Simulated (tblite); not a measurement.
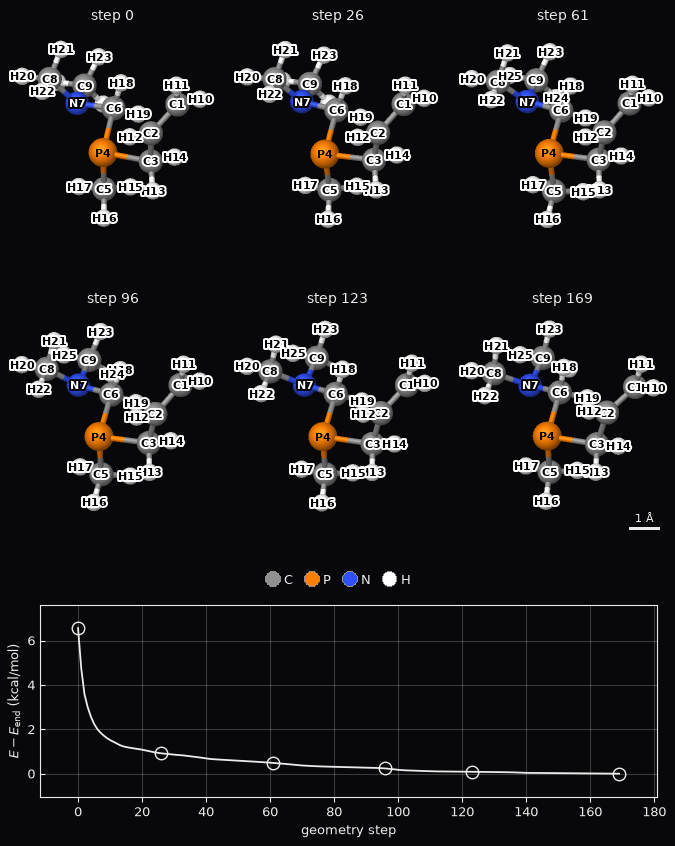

Frames of a relaxation of C7H16NP, marked on the history of the run. A ball-and-stick model, seen from a free direction.

All numbers below come from tblite 0.8.0, GFN2-xTB geometry optimisation, gas phase. 

**Describe the path.**

The largest move after the best rigid fit is that of H22, 0.94 Å. By element the largest moves are H 0.94 Å, C 0.52 Å, P 0.27 Å, N 0.17 Å. Some distances before and after: C3–P4 1.838 → 1.878 Å, C1–C2 1.352 → 1.321 Å, P4–C5 1.822 → 1.848 Å, P4–C6 1.842 → 1.867 Å. Bond angles that change, for instance: P4–C6–N7 100.9° → 110.0°, C2–C3–P4 102.3° → 110.3°, P4–C6–H18 113.9° → 108.7°. After 169 geometry steps the energy has fallen by 6.56 kcal/mol. Cost: 1.6 s on 1 thread of Arm Neoverse V1, on a shared host. From step 0 to 26: H19 moves most (0.15 Å), energy −5.64 kcal/mol. From step 26 to 61: H15 moves most (0.27 Å), energy −0.43 kcal/mol. From step 61 to 96: H24 moves most (0.31 Å), energy −0.25 kcal/mol. From step 96 to 123: H24 moves most (0.25 Å), energy −0.15 kcal/mol. From step 123 to 169: H atoms move most (0.20 Å), energy −0.09 kcal/mol.

```
step  E − E(0), kcal/mol
   0                0.00
   1               -1.82
   2               -2.97
   3               -3.56
   4               -3.99
   5               -4.32
   6               -4.55
   7               -4.71
   8               -4.84
   9               -4.95
  10               -5.05
  18               -5.43
  27               -5.66
  35               -5.78
  43               -5.92
  52               -5.99
  60               -6.07
  69               -6.18
  77               -6.24
  85               -6.27
  94               -6.31
 102               -6.41
 110               -6.45
 119               -6.47
 127               -6.48
 136               -6.50
 144               -6.53
 152               -6.54
 161               -6.55
 169               -6.56
```
